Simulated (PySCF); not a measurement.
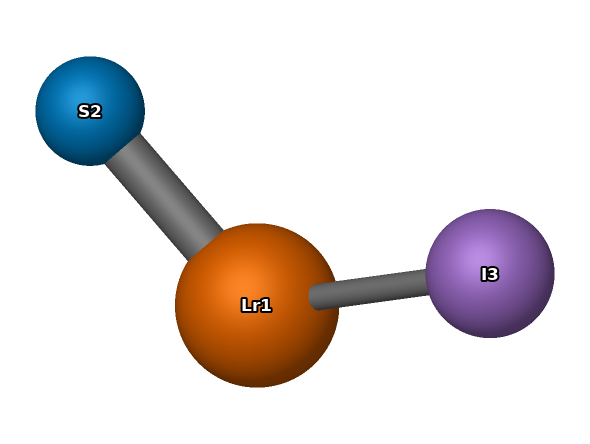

The thickness of each stick grows with its Mayer bond order. The species is neutral and a spin singlet. The geometry was computed by an optimisation with B3LYP/RSC97/def2-SVP with core potentials. Level of theory: B3LYP/RSC97/def2-SVP, core potentials on I, Lr (PySCF 2.14.0).

List the Mayer bond orders of Lr1–S2, Lr1–I3.

```csv
bond,Mayer order,length (Å)
Lr1–S2,2.51,2.308
Lr1–I3,1.26,2.827
```

The search tried a few shapes and spins; others may lie lower.

Cost: the PySCF run behind this (3 atoms in its input) took 77 s of wall time on 4 threads (processor not recorded).
